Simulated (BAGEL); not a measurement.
**CH7BP− (SMILES C[BH2-]P) at HF/6-31G(d) (density fitting with qzvpp-jkfit, spherical functions)**

Aim: the vertical singlet–triplet gap of CH7BP− at HF/6-31G* (density fitting with qzvpp-jkfit, spherical functions), from 2 runs. 

The calculation is run with BAGEL 1.2.2.

2 further runs of the same task are left out: 1 that didn't finish, 1 set aside as unsound or not needed. Runs told in other sessions of the task aren't counted.

### 1 Starting point

CH7BP−: 10 atoms, total charge -1, spin state singlet. SMILES: `C[BH2-]P`. Geometry: relaxed at GFN2-xTB. This is one conformer, not always the lowest.

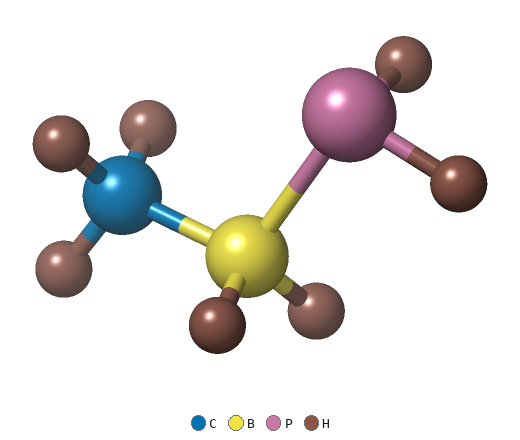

Viewed from a chosen angle; carbon blue, boron yellow, phosphorus pink, hydrogen brown.

### 2 A single-point energy at HF/6-31G(d) (density fitting with qzvpp-jkfit, spherical functions)

input.json reads:

```json
{ "bagel" : [

{
  "title" : "molecule",
  "basis" : "6-31gs.json",
  "df_basis" : "qzvpp-jkfit",
  "angstrom" : true,
  "geometry" : [
    { "atom" : "C", "xyz" : [      -0.888820,       0.675340,      -0.759280 ] },
    { "atom" : "B", "xyz" : [      -0.262620,      -0.562590,       0.111070 ] },
    { "atom" : "P", "xyz" : [       1.204330,       0.147100,       1.301550 ] },
    { "atom" : "H", "xyz" : [      -1.696100,       0.332490,      -1.414450 ] },
    { "atom" : "H", "xyz" : [      -0.141770,       1.152530,      -1.399220 ] },
    { "atom" : "H", "xyz" : [      -1.306730,       1.458730,      -0.122240 ] },
    { "atom" : "H", "xyz" : [      -1.083890,      -1.040730,       0.867320 ] },
    { "atom" : "H", "xyz" : [       0.226540,      -1.418380,      -0.595520 ] },
    { "atom" : "H", "xyz" : [       1.756180,      -1.071550,       1.665050 ] },
    { "atom" : "H", "xyz" : [       2.192880,       0.327060,       0.345730 ] }
  ]
},

{
  "title" : "hf",
  "charge" : -1
},

{
  "title" : "print",
  "file" : "orbitals.molden",
  "orbitals" : true
}

]}
```

The basis set 6-31G* is read from a file made from the Basis Set Exchange's data (not shown).

The run is started by

```
$ BAGEL_NUM_THREADS=1 BAGEL input.json > input.out
```

Output:

```text
* using 1 threads per process

  ===============================================================
  ===============================================================

  *** Geometry ***

  { "atom" : "C", "xyz" : [     -1.679626,      1.276208,     -1.434831 ] },
  { "atom" : "B", "xyz" : [     -0.496280,     -1.063141,      0.209892 ] },
  { "atom" : "P", "xyz" : [      2.275854,      0.277979,      2.459573 ] },
  { "atom" : "H", "xyz" : [     -3.205164,      0.628315,     -2.672923 ] },
  { "atom" : "H", "xyz" : [     -0.267906,      2.177966,     -2.644143 ] },
  { "atom" : "H", "xyz" : [     -2.469362,      2.756600,     -0.231000 ] },
  { "atom" : "H", "xyz" : [     -2.048255,     -1.966695,      1.638997 ] },
  { "atom" : "H", "xyz" : [      0.428099,     -2.680350,     -1.125370 ] },
  { "atom" : "H", "xyz" : [      3.318699,     -2.024936,      3.146488 ] },
  { "atom" : "H", "xyz" : [      4.143943,      0.618054,      0.653335 ] },

  Number of auxiliary basis functions:      404

  Since a DF basis is specified, we compute 2- and 3-index integrals:
    o Being stored without compression. Storage requirement is 0.012 GB

  Number of basis functions:       60
  Number of electrons      :       33

    * METHOD: MOLECULE                             0.09

  *** RHF ***

  === Nuclear Repulsion ===
    96.8449287295

      * DIIS with orbital gradients will be used.

  === RHF iteration (6-31gs.json) ===
      0       -407.19451001          0.01989817           0.01
      1       -407.31051832          0.00781564           0.01
      2       -407.33120268          0.00176362           0.01
      3       -407.33256781          0.00023679           0.01
      4       -407.33260316          0.00007258           0.01
      5       -407.33260712          0.00001683           0.01
      6       -407.33260737          0.00000374           0.01
      7       -407.33260738          0.00000115           0.01
      8       -407.33260738          0.00000031           0.01
      9       -407.33260739          0.00000009           0.01
     10       -407.33260739          0.00000003           0.01
     11       -407.33260739          0.00000001           0.01
     12       -407.33260739          0.00000000           0.01
    * SCF iteration converged.

    * Permanent dipole moment:
           (   -0.290085,    -0.502340,     0.167325) a.u.

    * METHOD: HF                                   0.22

    * METHOD: PRINT                                0.00

  ===============================================================
```

It took 0.44 s on 1 thread of AMD EPYC 9B45 (Zen 5), shared host.

### 3 The triplet

input.json reads:

```json
{ "bagel" : [

{
  "title" : "molecule",
  "basis" : "6-31gs.json",
  "df_basis" : "qzvpp-jkfit",
  "angstrom" : true,
  "geometry" : [
    { "atom" : "C", "xyz" : [   -0.888820,    0.675340,   -0.759280 ] },
    { "atom" : "B", "xyz" : [   -0.262620,   -0.562590,    0.111070 ] },
    { "atom" : "P", "xyz" : [    1.204330,    0.147100,    1.301550 ] },
    { "atom" : "H", "xyz" : [   -1.696100,    0.332490,   -1.414450 ] },
    { "atom" : "H", "xyz" : [   -0.141770,    1.152530,   -1.399220 ] },
    { "atom" : "H", "xyz" : [   -1.306730,    1.458730,   -0.122240 ] },
    { "atom" : "H", "xyz" : [   -1.083890,   -1.040730,    0.867320 ] },
    { "atom" : "H", "xyz" : [    0.226540,   -1.418380,   -0.595520 ] },
    { "atom" : "H", "xyz" : [    1.756180,   -1.071550,    1.665050 ] },
    { "atom" : "H", "xyz" : [    2.192880,    0.327060,    0.345730 ] }
  ]
},
{ "title" : "uhf", "charge" : -1, "nopen" : 2 },
{ "title" : "print", "file" : "orbitals.molden", "orbitals" : true }

]}
```

The basis set 6-31G* is read from a file made from the Basis Set Exchange's data (not shown).

The run is started by

```
$ BAGEL_NUM_THREADS=1 BAGEL input.json > input.out
```

Output:

```text
* using 1 threads per process

  ===============================================================
  ===============================================================

  *** Geometry ***

  { "atom" : "C", "xyz" : [     -1.679626,      1.276208,     -1.434831 ] },
  { "atom" : "B", "xyz" : [     -0.496280,     -1.063141,      0.209892 ] },
  { "atom" : "P", "xyz" : [      2.275854,      0.277979,      2.459573 ] },
  { "atom" : "H", "xyz" : [     -3.205164,      0.628315,     -2.672923 ] },
  { "atom" : "H", "xyz" : [     -0.267906,      2.177966,     -2.644143 ] },
  { "atom" : "H", "xyz" : [     -2.469362,      2.756600,     -0.231000 ] },
  { "atom" : "H", "xyz" : [     -2.048255,     -1.966695,      1.638997 ] },
  { "atom" : "H", "xyz" : [      0.428099,     -2.680350,     -1.125370 ] },
  { "atom" : "H", "xyz" : [      3.318699,     -2.024936,      3.146488 ] },
  { "atom" : "H", "xyz" : [      4.143943,      0.618054,      0.653335 ] },

  Number of auxiliary basis functions:      404

  Since a DF basis is specified, we compute 2- and 3-index integrals:
    o Being stored without compression. Storage requirement is 0.012 GB

  Number of basis functions:       60
  Number of electrons      :       33

    * METHOD: MOLECULE                             0.09

  *** Open-shell HF ***

  === Nuclear Repulsion ===
    96.8449287295

      * DIIS with orbital gradients will be used.

  === UHF iteration (6-31gs.json) ===
      0       -406.95574219          0.03855415           0.03
      1       -407.09660694          0.01764147           0.02
      2       -407.12824699          0.00823824           0.03
      3       -407.13655388          0.00193922           0.02
      4       -407.13970851          0.00081751           0.03
      5       -407.14071592          0.00054243           0.03
      6       -407.14151270          0.00045443           0.03
      7       -407.14209508          0.00043264           0.03
      8       -407.14424832          0.00036663           0.03
      9       -407.14472594          0.00031814           0.03
     10       -407.14596617          0.00033540           0.03
     11       -407.14566451          0.00028391           0.03
     12       -407.14615640          0.00010328           0.03
     13       -407.14620897          0.00007386           0.03
     14       -407.14625048          0.00005156           0.03
     15       -407.14626711          0.00003400           0.03
     16       -407.14627509          0.00002256           0.03
     17       -407.14628137          0.00000634           0.03
     18       -407.14628175          0.00000236           0.03
     19       -407.14628178          0.00000116           0.03
     20       -407.14628178          0.00000070           0.03
     21       -407.14628178          0.00000045           0.03
     22       -407.14628179          0.00000022           0.03
     23       -407.14628179          0.00000014           0.03
     24       -407.14628179          0.00000009           0.03
     25       -407.14628179          0.00000005           0.03
     26       -407.14628179          0.00000002           0.03
     27       -407.14628179          0.00000001           0.03
     28       -407.14628179          0.00000001           0.03
     29       -407.14628179          0.00000001           0.02
     30       -407.14628179          0.00000001           0.03
    * SCF iteration converged.

    * S^2 (UHF) is 2.0080

    * Permanent dipole moment:
           (   -0.179795,    -0.634882,     0.087113) a.u.

    * METHOD: UHF                                  0.86

    * METHOD: PRINT                                0.00

  ===============================================================
```

Run time: 1.1 s. Hardware: 1 thread of AMD EPYC 9B45 (Zen 5), shared host.

### 4 Summary of results

At HF/6-31G* (density fitting with qzvpp-jkfit, spherical functions):

| quantity | value |
| --- | --- |
| singlet: total energy | -407.33261 Eh |
| singlet: HOMO energy | -3.31 eV |
| singlet: LUMO energy | 10.08 eV |
| singlet: HOMO–LUMO gap (to an unbound level, set by the basis) | 13.39 eV |
| triplet: total energy | -407.14628 Eh |
| triplet: ⟨S²⟩ | 2.008 |
| vertical energy of the triplet above the singlet | 5.070 eV |

In words: At this shape the triplet lies 5.07 eV (489 kJ/mol) above the singlet. For an anion a state so high probably lies above electron detachment.
